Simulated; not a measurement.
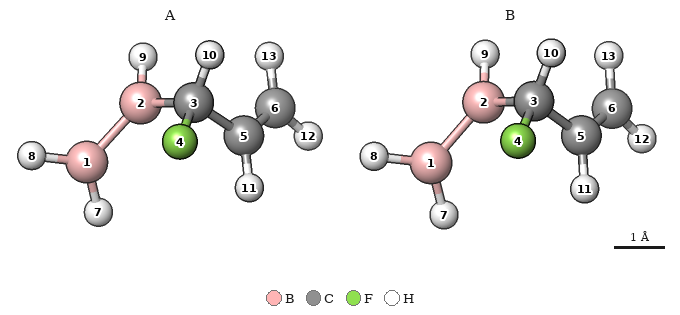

Two geometries of C3H7B2F, drawn at one scale. One is the start of a relaxation, the other its converged end. A ball-and-stick model, seen from a free direction.

Computed with an electronic-structure code, RKS PBE0-D4/def2-TZVP. Settings: force threshold 0.005 eV/Å; at most 150 steps.

Which one is relaxed?

Answer. Structure A is the relaxed one. The start comes from PBE-D4/def2-SVP. H12 moves most after the best rigid fit: 0.16 Å. Largest moves by element: H 0.16 Å, B 0.09 Å, C 0.07 Å, F 0.07 Å. Near-neighbour distances that change, for instance: C5–C6 1.354 → 1.331 Å, B1–H7 1.219 → 1.198 Å, C5–H11 1.104 → 1.087 Å, C3–H10 1.109 → 1.091 Å. Among the angles between lasting bonds that change: B2–C3–C5 87.0° → 92.9°. The energy falls by 6.30 kJ/mol in 13 geometry steps. The largest force component goes from 0.54 to 0.0035 eV/Å.

The PBE0-D4/def2-TZVP relaxation behind this (13 atoms in its input) took 23 s of wall time on 4 threads of AMD EPYC 9R45. The command was `dft run in.yaml --threads 4 --pin off --events-out ev --progress --plain --max-ram 10444MiB`. The host was shared, and the program was a development build.
